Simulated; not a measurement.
# Bands of blue phosphorene bilayer along high-symmetry lines in an electric field

Blue phosphorene bilayer, with a = 3.221 Å in the plane. An LDA calculation by the program (a plane-wave cutoff of 420 eV and 18 × 18 × 1 k-points). The field stands at right angles to the layer. Each panel has its zero at its own valence-band top.

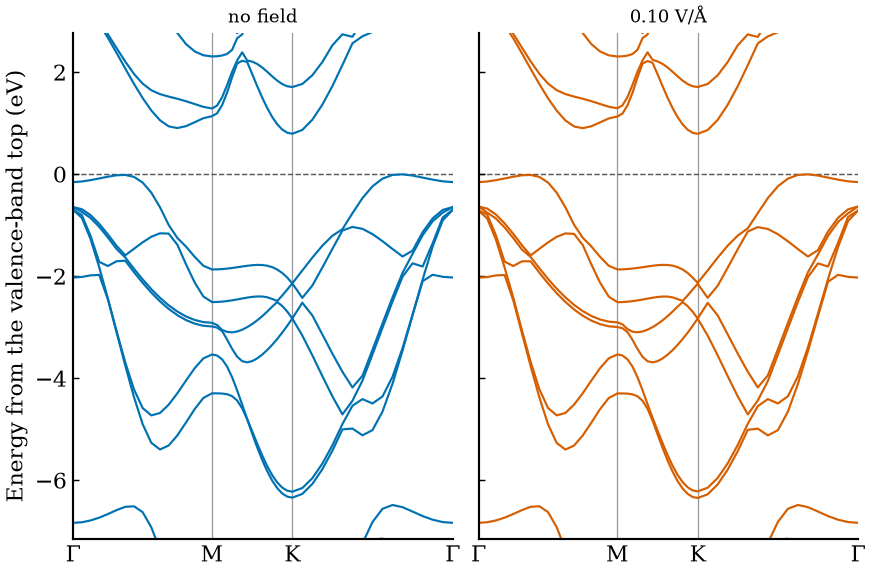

| field | gap on the path (eV) | smallest vertical gap (eV) | valence top | conduction bottom |
| --- | --- | --- | --- | --- |
| no field | 0.80 | 1.61 | between Γ and K (about 31 % of the way from Γ) | K |
| 0.10 V/Å | 0.79 | 1.61 | between Γ and K (about 31 % of the way from Γ) | K |

The gap on this path changes by less than 0.01 eV. Gaps from LDA tend to fall short of measured ones, often by a third or more.

Wall times of the underlying runs (LDA, P, 4 atoms, k-mesh 18×18×1, cutoff 420 eV), all on 2 threads of Arm Neoverse N1, shared host:

| run | wall time |
| --- | --- |
| SCF, bands and DOS | 48 s |
| SCF and bands | 21 s |
